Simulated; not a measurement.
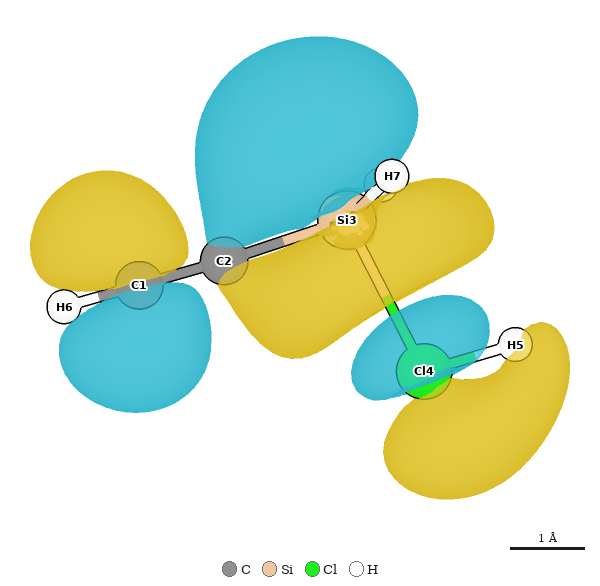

Figure 1: C$_{2}$H$_{4}$ClSi (charge +1). One frontier orbital at ±0.06 Å⁻³ᐟ² (yellow and cyan are the two phases), seen across its widest extent.

Geometry: PBE0-D4/def2-TZVP.

Computed with RKS PBE0-D4/def2-TZVPP.

```xyz
8

C    -2.2605    0.0069   -0.6243
C    -1.0964   -0.1901   -0.3755
Si    0.6012   -0.5468   -0.0377
Cl    1.2089    1.5006    0.8599
H     2.4612    1.2819    1.1180
H    -3.2939    0.1793   -0.8459
H     1.5300   -0.5890   -1.1758
H     0.9021   -1.4075    1.1150
```

Which orbital is it: HOMO or LUMO?

The LUMO, at −6.90 eV. By Hirshfeld shares it lies mainly on Si3 (about 45 %), C1 (about 15 %), Cl4 (about 15 %) and C2 (about 10 %).

Timing: the PBE0-D4/def2-TZVPP run behind this (8 atoms in its input) needed 3.2 s (wall time) on 2 threads of Arm Neoverse V1. The host was shared, and the program was a development build.
